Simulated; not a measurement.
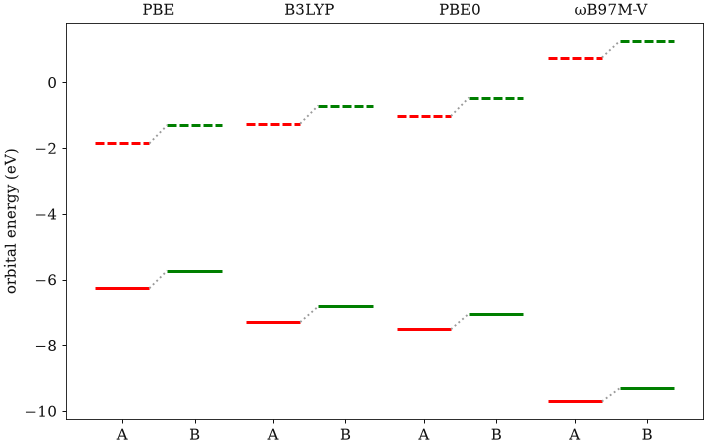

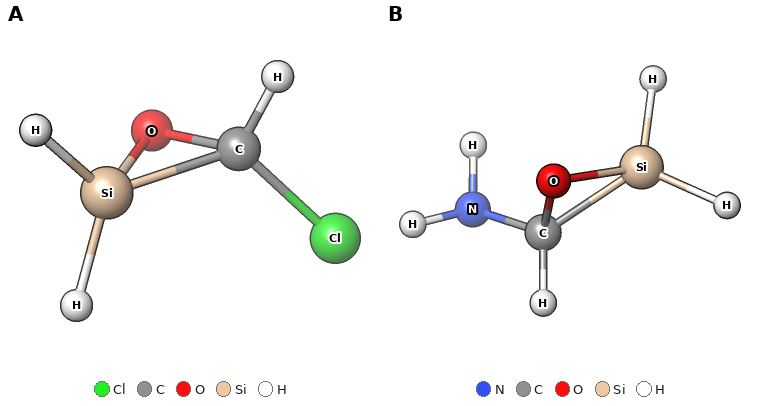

One change: A, CH₃ClOSi (SMILES Cl[C@H]1O[SiH2]1), becomes B, CH₅NOSi (SMILES N[C@@H]1O[SiH2]1). Cl on C is replaced by NH₂. HOMO (solid) and LUMO (dashed) computed in def2-TZVPP at PBE0-D4/def2-TZVP geometries, both minima by their frequencies, gas phase. Empty levels above zero depend strongly on the basis.

### What does the change do to HOMO and LUMO?

PBE: the HOMO rises by 0.54 eV, the LUMO rises by 0.56 eV, and the separation goes from 4.41 to 4.43 eV. B3LYP: the HOMO rises by 0.48 eV, the LUMO rises by 0.55 eV, and the separation goes from 6.04 to 6.11 eV. PBE0: the HOMO rises by 0.48 eV, the LUMO rises by 0.56 eV, and the separation goes from 6.49 to 6.57 eV. ωB97M-V: the HOMO rises by 0.41 eV, the LUMO rises by 0.51 eV, and the separation goes from 10.46 to 10.57 eV.

### Do the functionals agree on the effect?

They agree on the direction for both levels; the HOMO shift lies between 0.41 and 0.54 eV and the LUMO shift between 0.51 and 0.56 eV, while the separations themselves differ by up to 6.1 eV between functionals.
